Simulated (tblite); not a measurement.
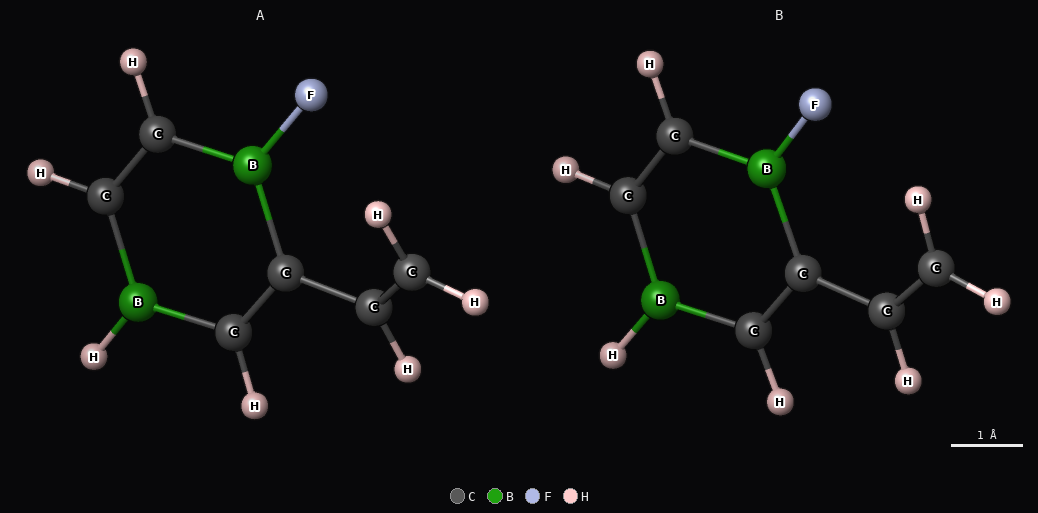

Two geometries of C$_{6}$H$_{7}$B$_{2}$F, drawn at one scale. One is the start of a relaxation, the other its converged end. The picture is a ball-and-stick view, seen from a free direction.

Level of theory: GFN2-xTB geometry optimisation, gas phase in tblite. 

> Which geometry has the lower energy?

Structure B is the relaxed one. The largest move after the best rigid fit is that of an H atom, 0.43 Å. Largest moves by element: H 0.43 Å, F 0.28 Å, C 0.14 Å, B 0.10 Å. Near-neighbour distances that change, for instance: B–F 1.438 → 1.327 Å, B–C 1.578 → 1.543 Å, B–C 1.604 → 1.578 Å, B–C 1.584 → 1.559 Å. Bond angles that change, for instance: C–C–H 118.4° → 115.0°, C–C–H 120.2° → 117.0°, B–C–H 116.5° → 119.8°. After 81 geometry steps the energy has fallen by 0.297 eV. The run took 1.4 s on 1 thread of AMD EPYC, with other jobs on the host.
